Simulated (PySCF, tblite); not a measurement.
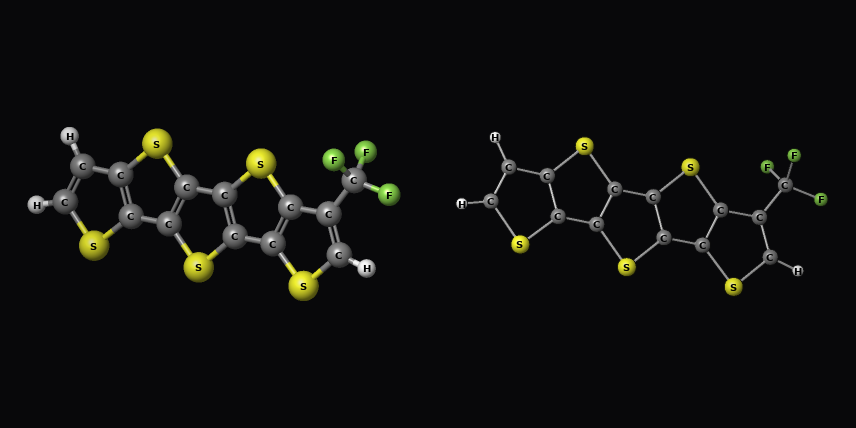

Two views of one molecule.

The geometry was computed by an optimisation with GFN2-xTB.

Description:

The molecule is C₁₃H₃F₃S₅. SMILES: `FC(F)(F)c1csc2c1sc1c2sc2c3sccc3sc21`. Independent rings (smallest set): 5 of 5 members, 5 of them aromatic. Among its groups: C–F bond. This geometry has Cs symmetry. Coordination: 1 C tetrahedral; 12 C trigonal planar; 5 S bent.

More results for the same structure follow; atom numbers are the same in all pictures, views and colours differ.

**NMR shielding**

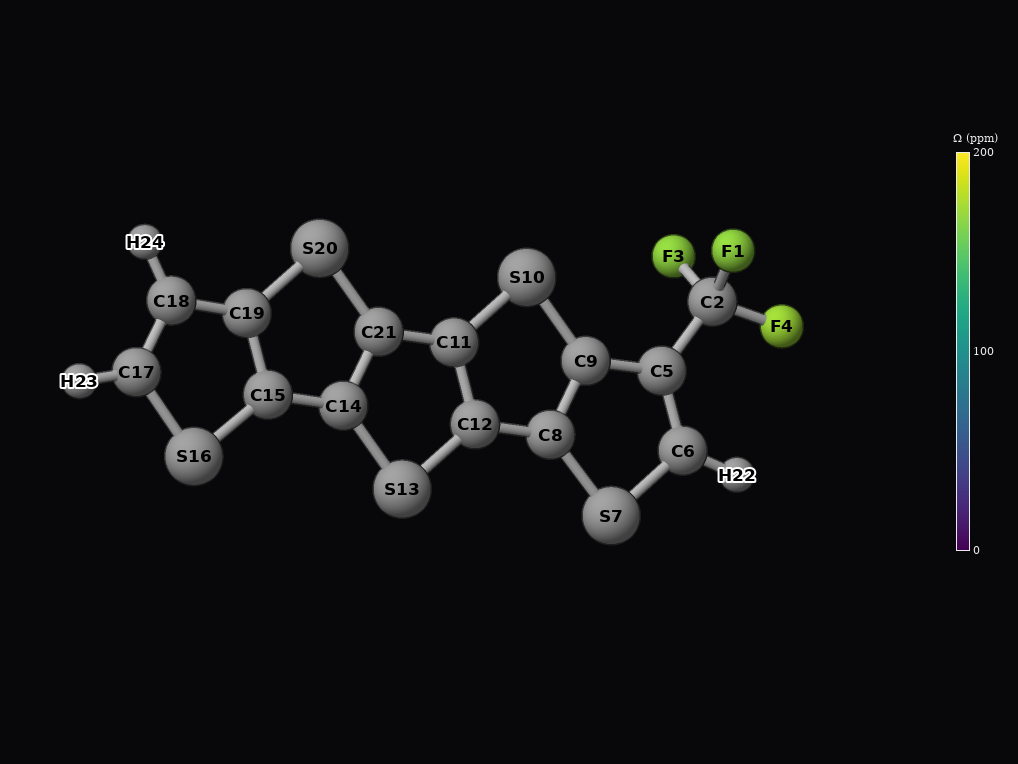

The F atoms are coloured by the span of their shielding tensor. Properties computed with GIAO KT3/pcSseg-1 NMR shielding, non-relativistic, gas phase (PySCF 2.14.0). Principal shieldings σ11 ≤ σ22 ≤ σ33, span Ω = σ33 − σ11, skew κ = 3(σiso − σ22)/Ω.

Give the shielding tensors of the F atoms.

| atom | σ11 | σ22 | σ33 | σiso | Ω | κ |
| --- | --- | --- | --- | --- | --- | --- |
| F1, F3 | 154.8 | 217.0 | 322.7 | 231.5 | 167.9 | 0.26 |
| F4 | 176.6 | 230.6 | 348.4 | 251.9 | 171.8 | 0.37 |

Shieldings and span in ppm.

**Electronic properties**

Level of theory: CAM-B3LYP/def2-SVP, gas phase (PySCF 2.14.0). Excitations: vertical, Tamm–Dancoff approximation.

Question: What is the LUMO energy (Kohn–Sham orbital)?

Answer: −0.82 eV.

Question: Give the dipole moment at this level.

Answer: 2.88 D.

Question: What is the lowest vertical singlet excitation?

Answer: 4.03 eV.

Question: Give the HOMO energy (Kohn–Sham orbital) at this level.

Answer: −6.90 eV.

**Ring current**

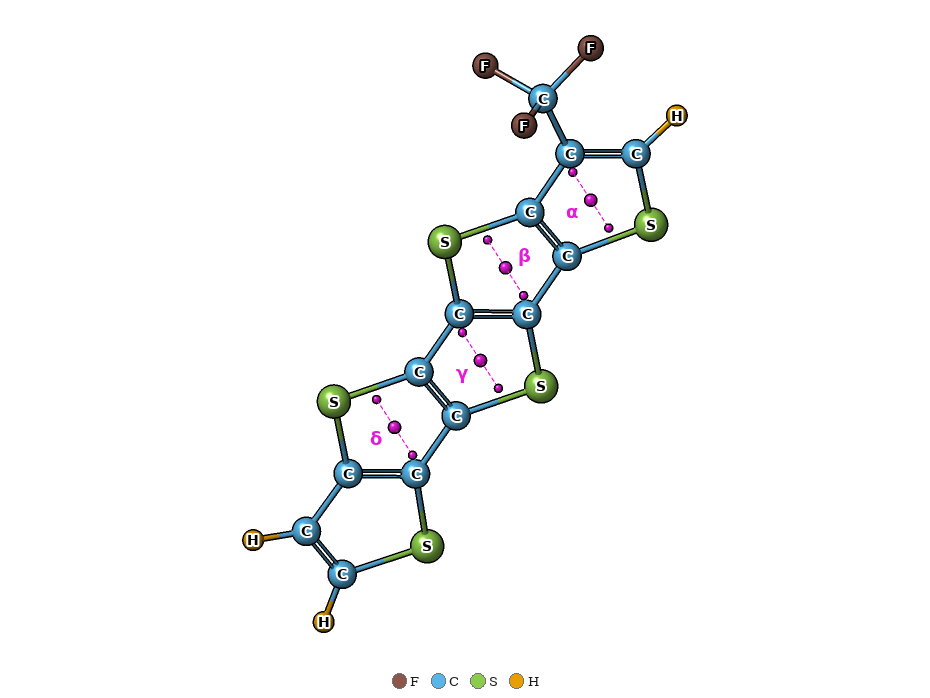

The small points mark where nucleus-independent chemical shifts (NICS) were computed: at the centre of each lettered ring and 1 Å above and below it. Properties computed with GIAO KT3/pcSseg-1 NMR shielding, non-relativistic, gas phase (PySCF 2.14.0).

Give NICS(0), NICS(1) and the out-of-plane component NICS(1)zz for each ring (means of the two sides).

```
ring  members  NICS(0)  NICS(1)  NICS(1)zz
   α      C4S    −11.5     −9.2      −19.2
   β      C4S     −9.8     −8.0      −15.0
   γ      C4S     −9.7     −7.7      −14.0
   δ      C4S     −9.5     −7.9      −15.1
```

Values in ppm.

Question: What do the values say about the ring currents?

Answer: Ring α: diatropic, as in an aromatic ring. Ring β: diatropic, as in an aromatic ring. Ring δ: diatropic, as in an aromatic ring. NICS is one index among several.

Cost (inputs of 24 atoms): wall time on 2 threads of Arm Neoverse V2 for KT3/pcSseg-1 NMR shielding in PySCF, 19 s. The hosts were shared with other jobs.
